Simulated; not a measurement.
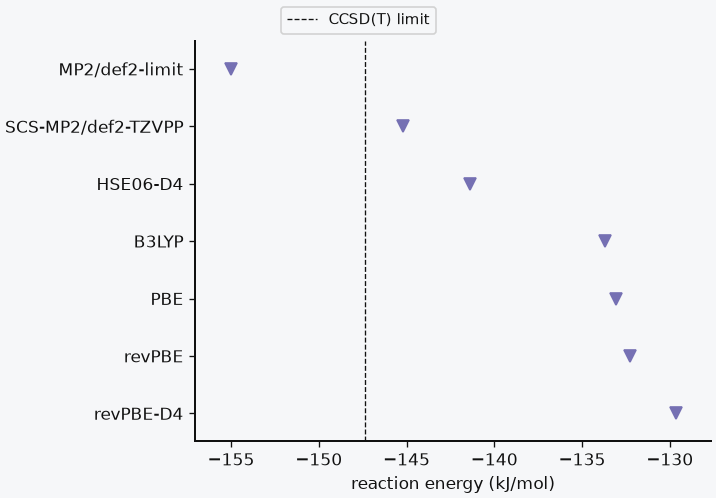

Electronic reaction energy of CH₄F₂Si (FC[SiH2]F) + H₂ ([H][H]) → CH₅FSi (C[SiH2]F) + HF (F) (SMILES in brackets) at several levels (functionals in def2-TZVPP unless a basis is named), isolated molecules at PBE0-D4 triple-zeta geometries, minima by their frequencies, no zero-point or thermal terms. The line is frozen-core CCSD(T) at the basis limit (MP2 extrapolated from triple and quadruple zeta, plus CCSD(T) less MP2 in a smaller set). No dispersion term is added to B3LYP, PBE and revPBE. The distance of SCS-MP2/def2-TZVPP to the limit includes basis error.

Question: What do zero-point energy and temperature add?

Answer: Zero-point change 16.0 kJ/mol; at 298.15 K and 1 bar the CCSD(T) limit plus thermal terms gives an enthalpy of reaction of −132.9 and a free energy of −139.0 kJ/mol (harmonic PBE0-D4 modes, ideal gas).

Question: Give the values.

Answer:
```
             level  kJ/mol  less CCSD(T) limit
    MP2/def2-limit  −155.0                −7.6
SCS-MP2/def2-TZVPP  −145.2                 2.1
          HSE06-D4  −141.4                 6.0
             B3LYP  −133.7                13.7
               PBE  −133.0                14.3
            revPBE  −132.3                15.1
         revPBE-D4  −129.7                17.7
     CCSD(T) limit  −147.4                 0.0
```

Caveats: one conformer of each flexible molecule.
